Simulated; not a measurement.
**BrFGaHS (SMILES [F][Ga]([SH])[Br]): density, localisation and related maps**

```
atom    x (Å)    y (Å)    z (Å)
   F  -0.3715  -1.5185   0.9878
  Ga  -0.4634  -0.1565  -0.0987
   S   1.2701   1.1401  -0.2743
  Br  -2.3954   0.1317  -1.2299
   H   1.9603   0.4032   0.6151
```

Geometry: PBE0-D4/def2-TZVP.

All numbers below come from RKS PBE0-D4/def2-TZVPP.

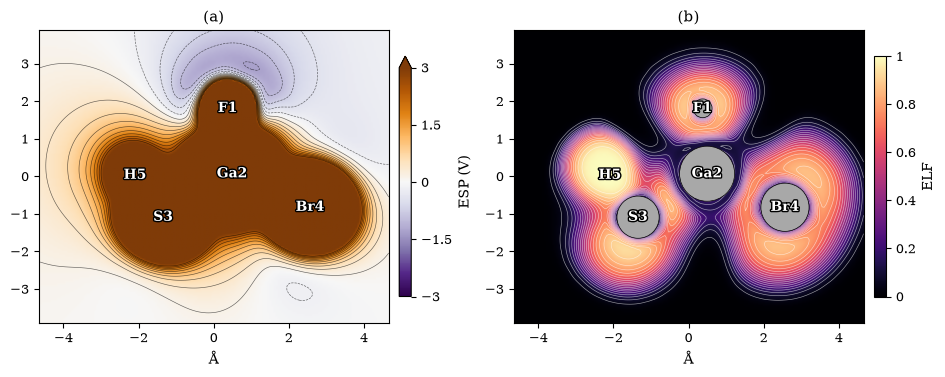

Figure 1. (a) electrostatic potential; (b) ELF on the molecular plane. Grey discs cover the atomic cores in the ELF map.

What do the fields say about this system?

Answer.
- Atoms in the plane: F, Ga, S, Br and H.
- Ga–F (1.74 Å): the ELF peaks at about 0.80 in the valence shell of F, 0.5 Å from its nucleus, and is about 0.15 at the midpoint.
- Ga–S (2.17 Å): the ELF peaks at about 0.85 in the valence shell of S, 0.9 Å from its nucleus, and is about 0.70 at the midpoint.
- Ga–Br (2.26 Å): the ELF peaks at about 0.75 in the valence shell of Br, 1.0 Å from its nucleus, and is about 0.65 at the midpoint.
- S–H (1.35 Å): the ELF climbs to about 1 towards the hydrogen, as it does in any bond to H.
- The ELF also peaks beside S3, Br4 and F1, away from the bonds: lone-pair regions.
- In this plane, outside the dense part of the molecule, the potential is most negative (−1.3 V) near F1.

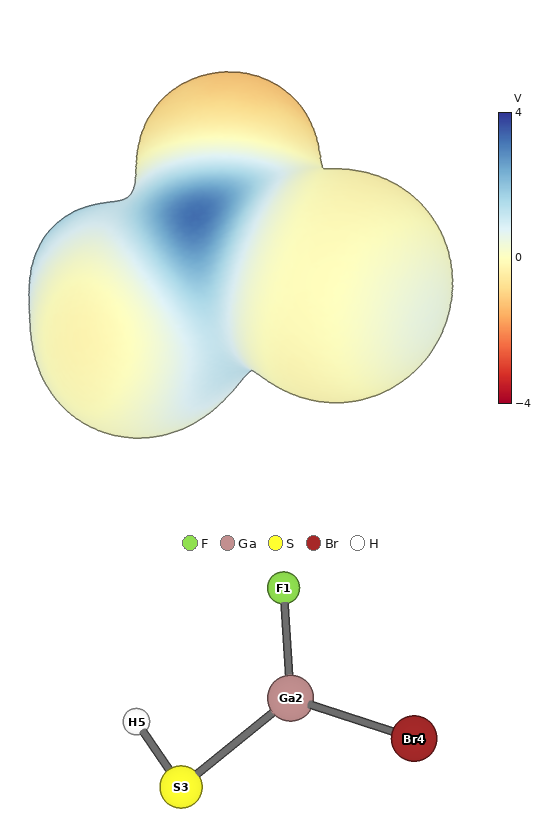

Figure 2. The electrostatic potential painted on the density surface at 0.002 e/bohr³, seen at a tilt; the colour scale runs from red (negative) to blue (positive). The bare structure is drawn below in the same view.

Where is the surface potential most negative and most positive?

Answer. The most negative region (about −1.2 V, or −28 kcal/mol for a unit charge) lies over F1, the most positive (about +3.2 V, or +74 kcal/mol for a unit charge) over Ga2. Br4 shows a σ-hole: about +0.5 V, or +12 kcal/mol for a unit charge at the tip opposite its bond, against about −0.1 V on its flanks.

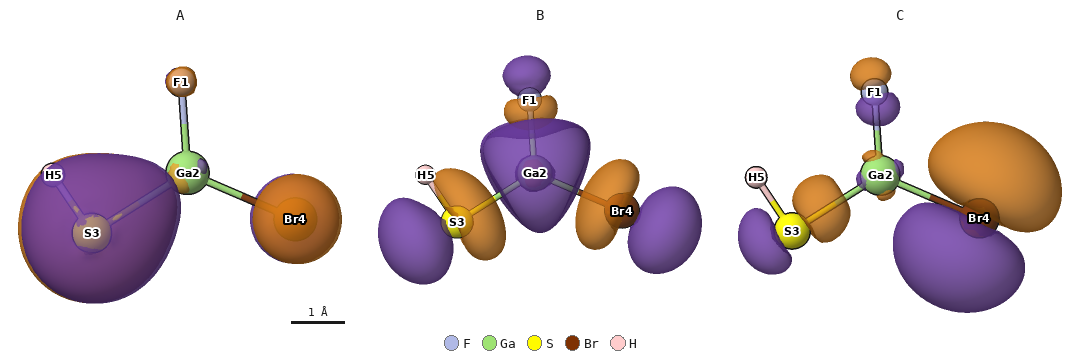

Figure 3. Three frontier orbitals at ±0.08 Å⁻³ᐟ² (orange and purple are the two phases), in no order.

Which picture is the HOMO−1, the HOMO and the LUMO?

Answer. C is the HOMO−1 (−8.93 eV). It lies mainly on Br4 (about 85 %) and Ga2 (about 5 %); it is symmetric in the molecular plane (an in-plane orbital: σ, lone-pair or in-plane π type); largely a lone pair of Br4. A is the HOMO (−8.39 eV). Its weight (Hirshfeld) is mainly on S3 (about 80 %), Ga2 (about 10 %) and Br4 (about 10 %); it changes sign across the molecular plane (π type); π-antibonding (a node) across Ga2–Br4. B is the LUMO (−1.68 eV). It lies mainly on Ga2 (about 45 %), Br4 (about 25 %), S3 (about 20 %) and F1 (about 10 %); it is symmetric in the molecular plane (an in-plane orbital: σ, lone-pair or in-plane π type).

What is the HOMO–LUMO gap?

Answer. 6.71 eV between the orbital energies.

The PBE0-D4/def2-TZVPP single point behind this (5 atoms in its input) needed 2.4 s of wall time on 4 threads of Arm Neoverse V1. Command: `dft run in.yaml --threads 4 --pin off --events-out ev --progress --plain --max-ram 10444MiB`. The host was shared with other jobs. The program was a development build.
